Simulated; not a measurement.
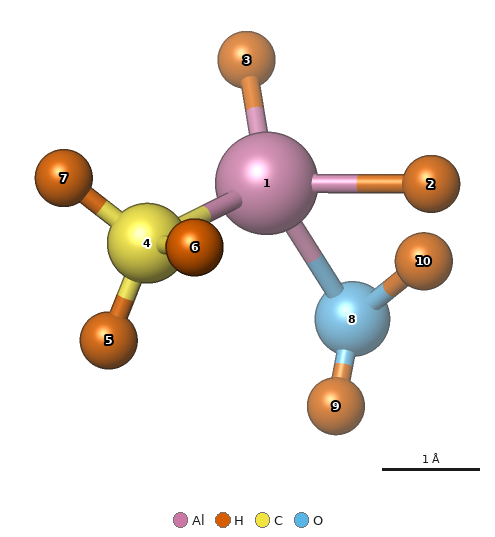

Figure 1. The starting structure (ball-and-stick view, seen at a tilt; atoms are numbered from 1 in the order of the input). Sticks mark near contacts. Bond lengths as drawn: Al–C 1.96 Å, Al–H 1.59 to 1.80 Å, Al–O 1.89 Å, C–H 1.10 Å and H–O 0.97 to 1.25 Å.

**CH₇AlO: molecular dynamics (part 1 of 5)**

System: CH₇AlO.
Method: RKS PBE0/6-31G*.

It belongs to a series of runs on one base structure; here: dynamics from the highest image of the converged band. Figures and captions count atoms from 1; the log counts them from 0 in places.

**The input**
```yaml
crystal:
  periodic: [false, false, false]
  atoms:
    - { symbol: Al, position_ang: [0.051722, -0.334916, -0.157278] }
    - { symbol: H, position_ang: [-0.018451, 0.016328, 1.602058] }
    - { symbol: H, position_ang: [1.467209, 0.129861, -0.70819] }
    - { symbol: C, position_ang: [-1.680853, 0.002884, -1.014204] }
    - { symbol: H, position_ang: [-2.197029, -0.924162, -1.298046] }
    - { symbol: H, position_ang: [-2.359098, 0.556818, -0.353831] }
    - { symbol: H, position_ang: [-1.563353, 0.595705, -1.929126] }
    - { symbol: O, position_ang: [0.155762, -2.001422, 0.731893] }
    - { symbol: H, position_ang: [-0.652868, -2.533776, 0.75018] }
    - { symbol: H, position_ang: [0.032562, -1.032421, 1.514844] }
basis:
  gaussian: { orbitals: "6-31G*" }
hamiltonian:
  xc: pbe0
md:
  timestep: 0.5
  n_steps: 200
  ensemble: nve
  temperature: 300.0
  initial_velocities: maxwell_boltzmann
  seed: 10717
```

Machine: 1 thread of Arm Neoverse V1, 24 GiB of memory available, shared host.

Launched with:
```bash
dft run input.yaml --threads 1 --pin off --max-ram 2048MiB --backend cpu --events-out ev --progress --plain --runs-dir out
```

**What the program printed**
```
Engine: dft, aarch64-unknown-linux-gnu
Functional definition: PBE0
  parameter a = 0.25
  parameter kappa = 0.804
  parameter beta = 0.06672455060314922
  exchange = (1 - a)*pbe_x(kappa = kappa, mu = beta*pi^2/3) + a*exact_x
  correlation = pbe_c(beta = beta)
711 factors; integrals over basis functions are off by at most 5.5e-4 eV
mean field evaluation 1: about -9780.3985 eV, gradient 5.8e1 eV
mean field evaluation 2: about -9774.1550 eV, gradient 8.0e1 eV
mean field evaluation 4: about -9787.1434 eV, gradient 2.9e0 eV
mean field evaluation 8: about -9787.1679 eV, gradient 4.0e-2 eV
mean field -9787.16787833 eV, -359.6717855481 hartree, gradient 2.5e-5 eV, S^2 0.000000; 0 other end points of the search recorded, 0 dependent functions left out
the calculation of the forces begins
reference -9787.16790813 eV, -359.6717866432 hartree; 17, 17 occupied and 46, 46 virtual orbitals, 711 factors
md step     0: t =     0.00 fs  T =   300.0 K  F+E_penalty+E_count = -9787.16787833 eV  E_kin = 0.310224 eV  conserved = -9786.85765434 eV  (23 SCF iters)
these checks for a lower state are left out or cut short: starts, cluster_reference, orbital_swaps, neighbouring_geometries, increment
711 factors; integrals over basis functions are off by at most 5.4e-4 eV
mean field evaluation 16: about -9787.1513 eV, gradient 2.6e-3 eV
mean field -9787.15624112 eV, -359.6713578885 hartree, gradient 6.2e-5 eV, S^2 0.000000; 0 other end points of the search recorded, 0 dependent functions left out
the calculation of the forces begins
reference -9787.15627095 eV, -359.6713589847 hartree; 17, 17 occupied and 46, 46 virtual orbitals, 711 factors
md step     1: t =     0.50 fs  T =   289.0 K  F+E_penalty+E_count = -9787.15624112 eV  E_kin = 0.298834 eV  conserved = -9786.85740665 eV  (24 SCF iters)
[... from here on the SCF iterations and repeated set-up lines of each step are left out, up to the last step ...]
md step     2: t =     1.00 fs  T =   260.1 K  F+E_penalty+E_count = -9787.12577423 eV  E_kin = 0.268972 eV  conserved = -9786.85680258 eV  (24 SCF iters)
md step     3: t =     1.50 fs  T =   222.3 K  F+E_penalty+E_count = -9787.08592324 eV  E_kin = 0.229864 eV  conserved = -9786.85605940 eV  (24 SCF iters)
md step     4: t =     2.00 fs  T =   186.5 K  F+E_penalty+E_count = -9787.04833656 eV  E_kin = 0.192903 eV  conserved = -9786.85543308 eV  (22 SCF iters)
md step     5: t =     2.50 fs  T =   162.2 K  F+E_penalty+E_count = -9787.02282896 eV  E_kin = 0.167692 eV  conserved = -9786.85513658 eV  (22 SCF iters)
md step     6: t =     3.00 fs  T =   153.6 K  F+E_penalty+E_count = -9787.01405741 eV  E_kin = 0.158800 eV  conserved = -9786.85525702 eV  (22 SCF iters)
md step     7: t =     3.50 fs  T =   159.0 K  F+E_penalty+E_count = -9787.02017950 eV  E_kin = 0.164463 eV  conserved = -9786.85571656 eV  (23 SCF iters)
md step     8: t =     4.00 fs  T =   171.9 K  F+E_penalty+E_count = -9787.03406635 eV  E_kin = 0.177758 eV  conserved = -9786.85630878 eV  (24 SCF iters)
md step     9: t =     4.50 fs  T =   183.5 K  F+E_penalty+E_count = -9787.04651896 eV  E_kin = 0.189733 eV  conserved = -9786.85678643 eV  (23 SCF iters)
md step    10: t =     5.00 fs  T =   186.8 K  F+E_penalty+E_count = -9787.05013678 eV  E_kin = 0.193180 eV  conserved = -9786.85695691 eV  (24 SCF iters)
md step    11: t =     5.50 fs  T =   179.4 K  F+E_penalty+E_count = -9787.04232007 eV  E_kin = 0.185560 eV  conserved = -9786.85676043 eV  (24 SCF iters)
md step    12: t =     6.00 fs  T =   164.3 K  F+E_penalty+E_count = -9787.02616252 eV  E_kin = 0.169855 eV  conserved = -9786.85630749 eV  (24 SCF iters)
md step    13: t =     6.50 fs  T =   147.8 K  F+E_penalty+E_count = -9787.00871219 eV  E_kin = 0.152883 eV  conserved = -9786.85582899 eV  (24 SCF iters)
md step    14: t =     7.00 fs  T =   137.2 K  F+E_penalty+E_count = -9786.99742616 eV  E_kin = 0.141888 eV  conserved = -9786.85553834 eV  (25 SCF iters)
md step    15: t =     7.50 fs  T =   136.7 K  F+E_penalty+E_count = -9786.99688438 eV  E_kin = 0.141373 eV  conserved = -9786.85551100 eV  (24 SCF iters)
md step    16: t =     8.00 fs  T =   146.9 K  F+E_penalty+E_count = -9787.00754658 eV  E_kin = 0.151860 eV  conserved = -9786.85568690 eV  (23 SCF iters)
md step    17: t =     8.50 fs  T =   165.0 K  F+E_penalty+E_count = -9787.02658705 eV  E_kin = 0.170627 eV  conserved = -9786.85595968 eV  (24 SCF iters)
md step    18: t =     9.00 fs  T =   186.9 K  F+E_penalty+E_count = -9787.04954747 eV  E_kin = 0.193305 eV  conserved = -9786.85624204 eV  (24 SCF iters)
md step    19: t =     9.50 fs  T =   208.2 K  F+E_penalty+E_count = -9787.07179673 eV  E_kin = 0.215326 eV  conserved = -9786.85647080 eV  (24 SCF iters)
md step    20: t =    10.00 fs  T =   225.3 K  F+E_penalty+E_count = -9787.08961719 eV  E_kin = 0.233022 eV  conserved = -9786.85659537 eV  (24 SCF iters)
md step    21: t =    10.50 fs  T =   236.4 K  F+E_penalty+E_count = -9787.10103924 eV  E_kin = 0.244458 eV  conserved = -9786.85658082 eV  (24 SCF iters)
md step    22: t =    11.00 fs  T =   241.7 K  F+E_penalty+E_count = -9787.10637764 eV  E_kin = 0.249953 eV  conserved = -9786.85642448 eV  (24 SCF iters)
md step    23: t =    11.50 fs  T =   243.8 K  F+E_penalty+E_count = -9787.10824118 eV  E_kin = 0.252070 eV  conserved = -9786.85617085 eV  (24 SCF iters)
md step    24: t =    12.00 fs  T =   246.5 K  F+E_penalty+E_count = -9787.11078973 eV  E_kin = 0.254873 eV  conserved = -9786.85591653 eV  (24 SCF iters)
md step    25: t =    12.50 fs  T =   253.8 K  F+E_penalty+E_count = -9787.11822201 eV  E_kin = 0.262442 eV  conserved = -9786.85577985 eV  (24 SCF iters)
md step    26: t =    13.00 fs  T =   268.0 K  F+E_penalty+E_count = -9787.13298772 eV  E_kin = 0.277156 eV  conserved = -9786.85583129 eV  (24 SCF iters)
md step    27: t =    13.50 fs  T =   288.9 K  F+E_penalty+E_count = -9787.15475228 eV  E_kin = 0.298724 eV  conserved = -9786.85602806 eV  (24 SCF iters)
md step    28: t =    14.00 fs  T =   314.1 K  F+E_penalty+E_count = -9787.18102205 eV  E_kin = 0.324794 eV  conserved = -9786.85622834 eV  (24 SCF iters)
md step    29: t =    14.50 fs  T =   341.2 K  F+E_penalty+E_count = -9787.20916075 eV  E_kin = 0.352854 eV  conserved = -9786.85630679 eV  (24 SCF iters)
md step    30: t =    15.00 fs  T =   369.3 K  F+E_penalty+E_count = -9787.23813035 eV  E_kin = 0.381856 eV  conserved = -9786.85627447 eV  (24 SCF iters)
md step    31: t =    15.50 fs  T =   398.5 K  F+E_penalty+E_count = -9787.26830246 eV  E_kin = 0.412036 eV  conserved = -9786.85626695 eV  (24 SCF iters)
md step    32: t =    16.00 fs  T =   428.5 K  F+E_penalty+E_count = -9787.29955217 eV  E_kin = 0.443154 eV  conserved = -9786.85639821 eV  (24 SCF iters)
md step    33: t =    16.50 fs  T =   457.5 K  F+E_penalty+E_count = -9787.32972396 eV  E_kin = 0.473095 eV  conserved = -9786.85662865 eV  (24 SCF iters)
md step    34: t =    17.00 fs  T =   482.1 K  F+E_penalty+E_count = -9787.35530329 eV  E_kin = 0.498514 eV  conserved = -9786.85678932 eV  (24 SCF iters)
md step    35: t =    17.50 fs  T =   500.2 K  F+E_penalty+E_count = -9787.37392736 eV  E_kin = 0.517198 eV  conserved = -9786.85672916 eV  (23 SCF iters)
md step    36: t =    18.00 fs  T =   512.7 K  F+E_penalty+E_count = -9787.38661047 eV  E_kin = 0.530169 eV  conserved = -9786.85644123 eV  (24 SCF iters)
md step    37: t =    18.50 fs  T =   523.9 K  F+E_penalty+E_count = -9787.39783914 eV  E_kin = 0.541771 eV  conserved = -9786.85606804 eV  (23 SCF iters)
md step    38: t =    19.00 fs  T =   539.2 K  F+E_penalty+E_count = -9787.41342278 eV  E_kin = 0.557617 eV  conserved = -9786.85580552 eV  (23 SCF iters)
md step    39: t =    19.50 fs  T =   562.5 K  F+E_penalty+E_count = -9787.43751053 eV  E_kin = 0.581721 eV  conserved = -9786.85578955 eV  (24 SCF iters)
md step    40: t =    20.00 fs  T =   594.2 K  F+E_penalty+E_count = -9787.47047701 eV  E_kin = 0.614439 eV  conserved = -9786.85603842 eV  (24 SCF iters)
md step    41: t =    20.50 fs  T =   630.6 K  F+E_penalty+E_count = -9787.50857612 eV  E_kin = 0.652109 eV  conserved = -9786.85646744 eV  (23 SCF iters)
md step    42: t =    21.00 fs  T =   665.6 K  F+E_penalty+E_count = -9787.54521593 eV  E_kin = 0.688280 eV  conserved = -9786.85693626 eV  (24 SCF iters)
md step    43: t =    21.50 fs  T =   692.3 K  F+E_penalty+E_count = -9787.57316367 eV  E_kin = 0.715873 eV  conserved = -9786.85729072 eV  (24 SCF iters)
md step    44: t =    22.00 fs  T =   705.5 K  F+E_penalty+E_count = -9787.58698458 eV  E_kin = 0.729586 eV  conserved = -9786.85739837 eV  (24 SCF iters)
md step    45: t =    22.50 fs  T =   703.9 K  F+E_penalty+E_count = -9787.58511864 eV  E_kin = 0.727931 eV  conserved = -9786.85718724 eV  (23 SCF iters)
md step    46: t =    23.00 fs  T =   690.7 K  F+E_penalty+E_count = -9787.57095207 eV  E_kin = 0.714261 eV  conserved = -9786.85669121 eV  (23 SCF iters)
md step    47: t =    23.50 fs  T =   673.2 K  F+E_penalty+E_count = -9787.55219501 eV  E_kin = 0.696120 eV  conserved = -9786.85607490 eV  (23 SCF iters)
md step    48: t =    24.00 fs  T =   660.2 K  F+E_penalty+E_count = -9787.53826061 eV  E_kin = 0.682666 eV  conserved = -9786.85559415 eV  (24 SCF iters)
md step    49: t =    24.50 fs  T =   658.4 K  F+E_penalty+E_count = -9787.53631743 eV  E_kin = 0.680833 eV  conserved = -9786.85548454 eV  (24 SCF iters)
md step    50: t =    25.00 fs  T =   669.1 K  F+E_penalty+E_count = -9787.54773883 eV  E_kin = 0.691909 eV  conserved = -9786.85582953 eV  (24 SCF iters)
md step    51: t =    25.50 fs  T =   687.0 K  F+E_penalty+E_count = -9787.56693006 eV  E_kin = 0.710437 eV  conserved = -9786.85649279 eV  (24 SCF iters)
md step    52: t =    26.00 fs  T =   702.4 K  F+E_penalty+E_count = -9787.58350668 eV  E_kin = 0.726335 eV  conserved = -9786.85717186 eV  (24 SCF iters)
md step    53: t =    26.50 fs  T =   705.4 K  F+E_penalty+E_count = -9787.58695558 eV  E_kin = 0.729399 eV  conserved = -9786.85755654 eV  (24 SCF iters)
md step    54: t =    27.00 fs  T =   690.4 K  F+E_penalty+E_count = -9787.57139909 eV  E_kin = 0.713914 eV  conserved = -9786.85748461 eV  (24 SCF iters)
md step    55: t =    27.50 fs  T =   658.7 K  F+E_penalty+E_count = -9787.53811272 eV  E_kin = 0.681117 eV  conserved = -9786.85699602 eV  (24 SCF iters)
md step    56: t =    28.00 fs  T =   617.6 K  F+E_penalty+E_count = -9787.49493110 eV  E_kin = 0.638650 eV  conserved = -9786.85628156 eV  (24 SCF iters)
md step    57: t =    28.50 fs  T =   578.0 K  F+E_penalty+E_count = -9787.45325760 eV  E_kin = 0.597663 eV  conserved = -9786.85559461 eV  (24 SCF iters)
md step    58: t =    29.00 fs  T =   550.1 K  F+E_penalty+E_count = -9787.42403474 eV  E_kin = 0.568862 eV  conserved = -9786.85517320 eV  (24 SCF iters)
md step    59: t =    29.50 fs  T =   540.4 K  F+E_penalty+E_count = -9787.41395917 eV  E_kin = 0.558786 eV  conserved = -9786.85517333 eV  (24 SCF iters)
md step    60: t =    30.00 fs  T =   548.7 K  F+E_penalty+E_count = -9787.42304007 eV  E_kin = 0.567427 eV  conserved = -9786.85561281 eV  (24 SCF iters)
md step    61: t =    30.50 fs  T =   568.6 K  F+E_penalty+E_count = -9787.44437246 eV  E_kin = 0.588024 eV  conserved = -9786.85634810 eV  (24 SCF iters)
md step    62: t =    31.00 fs  T =   589.3 K  F+E_penalty+E_count = -9787.46644974 eV  E_kin = 0.609343 eV  conserved = -9786.85710691 eV  (24 SCF iters)
md step    63: t =    31.50 fs  T =   599.4 K  F+E_penalty+E_count = -9787.47745172 eV  E_kin = 0.619871 eV  conserved = -9786.85758078 eV  (24 SCF iters)
md step    64: t =    32.00 fs  T =   592.3 K  F+E_penalty+E_count = -9787.47003854 eV  E_kin = 0.612488 eV  conserved = -9786.85755034 eV  (24 SCF iters)
md step    65: t =    32.50 fs  T =   568.3 K  F+E_penalty+E_count = -9787.44468945 eV  E_kin = 0.587689 eV  conserved = -9786.85700065 eV  (24 SCF iters)
md step    66: t =    33.00 fs  T =   535.4 K  F+E_penalty+E_count = -9787.40984033 eV  E_kin = 0.553675 eV  conserved = -9786.85616532 eV  (24 SCF iters)
md step    67: t =    33.50 fs  T =   505.6 K  F+E_penalty+E_count = -9787.37822707 eV  E_kin = 0.522782 eV  conserved = -9786.85544542 eV  (24 SCF iters)
md step    68: t =    34.00 fs  T =   488.9 K  F+E_penalty+E_count = -9787.36078530 eV  E_kin = 0.505588 eV  conserved = -9786.85519713 eV  (24 SCF iters)
md step    69: t =    34.50 fs  T =   489.1 K  F+E_penalty+E_count = -9787.36130949 eV  E_kin = 0.505801 eV  conserved = -9786.85550816 eV  (24 SCF iters)
md step    70: t =    35.00 fs  T =   501.9 K  F+E_penalty+E_count = -9787.37513990 eV  E_kin = 0.518993 eV  conserved = -9786.85614670 eV  (24 SCF iters)
md step    71: t =    35.50 fs  T =   518.2 K  F+E_penalty+E_count = -9787.39257824 eV  E_kin = 0.535834 eV  conserved = -9786.85674472 eV  (24 SCF iters)
md step    72: t =    36.00 fs  T =   529.3 K  F+E_penalty+E_count = -9787.40438841 eV  E_kin = 0.547345 eV  conserved = -9786.85704346 eV  (24 SCF iters)
md step    73: t =    36.50 fs  T =   530.7 K  F+E_penalty+E_count = -9787.40579623 eV  E_kin = 0.548798 eV  conserved = -9786.85699833 eV  (24 SCF iters)
md step    74: t =    37.00 fs  T =   522.8 K  F+E_penalty+E_count = -9787.39733273 eV  E_kin = 0.540612 eV  conserved = -9786.85672091 eV  (24 SCF iters)
md step    75: t =    37.50 fs  T =   509.5 K  F+E_penalty+E_count = -9787.38324419 eV  E_kin = 0.526877 eV  conserved = -9786.85636711 eV  (24 SCF iters)
md step    76: t =    38.00 fs  T =   496.1 K  F+E_penalty+E_count = -9787.36909554 eV  E_kin = 0.513033 eV  conserved = -9786.85606265 eV  (24 SCF iters)
md step    77: t =    38.50 fs  T =   487.3 K  F+E_penalty+E_count = -9787.35974384 eV  E_kin = 0.503861 eV  conserved = -9786.85588261 eV  (24 SCF iters)
md step    78: t =    39.00 fs  T =   485.7 K  F+E_penalty+E_count = -9787.35807294 eV  E_kin = 0.502213 eV  conserved = -9786.85586035 eV  (24 SCF iters)
md step    79: t =    39.50 fs  T =   491.7 K  F+E_penalty+E_count = -9787.36443589 eV  E_kin = 0.508445 eV  conserved = -9786.85599059 eV  (24 SCF iters)
md step    80: t =    40.00 fs  T =   503.4 K  F+E_penalty+E_count = -9787.37676756 eV  E_kin = 0.520547 eV  conserved = -9786.85622066 eV  (24 SCF iters)
md step    81: t =    40.50 fs  T =   517.4 K  F+E_penalty+E_count = -9787.39145999 eV  E_kin = 0.535008 eV  conserved = -9786.85645151 eV  (24 SCF iters)
md step    82: t =    41.00 fs  T =   530.3 K  F+E_penalty+E_count = -9787.40490920 eV  E_kin = 0.548329 eV  conserved = -9786.85657979 eV  (23 SCF iters)
md step    83: t =    41.50 fs  T =   540.1 K  F+E_penalty+E_count = -9787.41505094 eV  E_kin = 0.558476 eV  conserved = -9786.85657467 eV  (24 SCF iters)
md step    84: t =    42.00 fs  T =   546.6 K  F+E_penalty+E_count = -9787.42176712 eV  E_kin = 0.565244 eV  conserved = -9786.85652310 eV  (24 SCF iters)
md step    85: t =    42.50 fs  T =   550.3 K  F+E_penalty+E_count = -9787.42558612 eV  E_kin = 0.569021 eV  conserved = -9786.85656526 eV  (23 SCF iters)
md step    86: t =    43.00 fs  T =   550.2 K  F+E_penalty+E_count = -9787.42569437 eV  E_kin = 0.568955 eV  conserved = -9786.85673920 eV  (23 SCF iters)
md step    87: t =    43.50 fs  T =   544.0 K  F+E_penalty+E_count = -9787.41947104 eV  E_kin = 0.562571 eV  conserved = -9786.85690027 eV  (24 SCF iters)
md step    88: t =    44.00 fs  T =   529.7 K  F+E_penalty+E_count = -9787.40460374 eV  E_kin = 0.547754 eV  conserved = -9786.85684972 eV  (24 SCF iters)
md step    89: t =    44.50 fs  T =   508.1 K  F+E_penalty+E_count = -9787.38194831 eV  E_kin = 0.525406 eV  conserved = -9786.85654233 eV  (24 SCF iters)
md step    90: t =    45.00 fs  T =   483.6 K  F+E_penalty+E_count = -9787.35619605 eV  E_kin = 0.500062 eV  conserved = -9786.85613447 eV  (24 SCF iters)
md step    91: t =    45.50 fs  T =   462.0 K  F+E_penalty+E_count = -9787.33362096 eV  E_kin = 0.477782 eV  conserved = -9786.85583920 eV  (24 SCF iters)
md step    92: t =    46.00 fs  T =   447.9 K  F+E_penalty+E_count = -9787.31888955 eV  E_kin = 0.463116 eV  conserved = -9786.85577385 eV  (24 SCF iters)
md step    93: t =    46.50 fs  T =   442.2 K  F+E_penalty+E_count = -9787.31316950 eV  E_kin = 0.457241 eV  conserved = -9786.85592836 eV  (24 SCF iters)
md step    94: t =    47.00 fs  T =   442.8 K  F+E_penalty+E_count = -9787.31413028 eV  E_kin = 0.457906 eV  conserved = -9786.85622418 eV  (24 SCF iters)
md step    95: t =    47.50 fs  T =   445.3 K  F+E_penalty+E_count = -9787.31709419 eV  E_kin = 0.460526 eV  conserved = -9786.85656777 eV  (24 SCF iters)
md step    96: t =    48.00 fs  T =   444.5 K  F+E_penalty+E_count = -9787.31655228 eV  E_kin = 0.459691 eV  conserved = -9786.85686122 eV  (24 SCF iters)
md step    97: t =    48.50 fs  T =   436.0 K  F+E_penalty+E_count = -9787.30781611 eV  E_kin = 0.450822 eV  conserved = -9786.85699440 eV  (24 SCF iters)
md step    98: t =    49.00 fs  T =   417.7 K  F+E_penalty+E_count = -9787.28881605 eV  E_kin = 0.431953 eV  conserved = -9786.85686260 eV  (24 SCF iters)
md step    99: t =    49.50 fs  T =   391.9 K  F+E_penalty+E_count = -9787.26170240 eV  E_kin = 0.405276 eV  conserved = -9786.85642646 eV  (24 SCF iters)
md step   100: t =    50.00 fs  T =   365.1 K  F+E_penalty+E_count = -9787.23332293 eV  E_kin = 0.377532 eV  conserved = -9786.85579053 eV  (23 SCF iters)
md step   101: t =    50.50 fs  T =   346.4 K  F+E_penalty+E_count = -9787.21345564 eV  E_kin = 0.358223 eV  conserved = -9786.85523305 eV  (24 SCF iters)
md step   102: t =    51.00 fs  T =   343.7 K  F+E_penalty+E_count = -9787.21048520 eV  E_kin = 0.355380 eV  conserved = -9786.85510495 eV  (24 SCF iters)
md step   103: t =    51.50 fs  T =   358.4 K  F+E_penalty+E_count = -9787.22617426 eV  E_kin = 0.370582 eV  conserved = -9786.85559230 eV  (22 SCF iters)
md step   104: t =    52.00 fs  T =   383.5 K  F+E_penalty+E_count = -9787.25304351 eV  E_kin = 0.396525 eV  conserved = -9786.85651881 eV  (24 SCF iters)
md step   105: t =    52.50 fs  T =   405.9 K  F+E_penalty+E_count = -9787.27710441 eV  E_kin = 0.419682 eV  conserved = -9786.85742251 eV  (24 SCF iters)
md step   106: t =    53.00 fs  T =   412.9 K  F+E_penalty+E_count = -9787.28478349 eV  E_kin = 0.426923 eV  conserved = -9786.85786064 eV  (24 SCF iters)
md step   107: t =    53.50 fs  T =   398.4 K  F+E_penalty+E_count = -9787.26962879 eV  E_kin = 0.411972 eV  conserved = -9786.85765657 eV  (24 SCF iters)
md step   108: t =    54.00 fs  T =   365.7 K  F+E_penalty+E_count = -9787.23508542 eV  E_kin = 0.378152 eV  conserved = -9786.85693338 eV  (24 SCF iters)
md step   109: t =    54.50 fs  T =   325.6 K  F+E_penalty+E_count = -9787.19266025 eV  E_kin = 0.336651 eV  conserved = -9786.85600929 eV  (24 SCF iters)
md step   110: t =    55.00 fs  T =   291.8 K  F+E_penalty+E_count = -9787.15697602 eV  E_kin = 0.301717 eV  conserved = -9786.85525928 eV  (24 SCF iters)
md step   111: t =    55.50 fs  T =   275.6 K  F+E_penalty+E_count = -9787.13991609 eV  E_kin = 0.284946 eV  conserved = -9786.85496974 eV  (24 SCF iters)
```
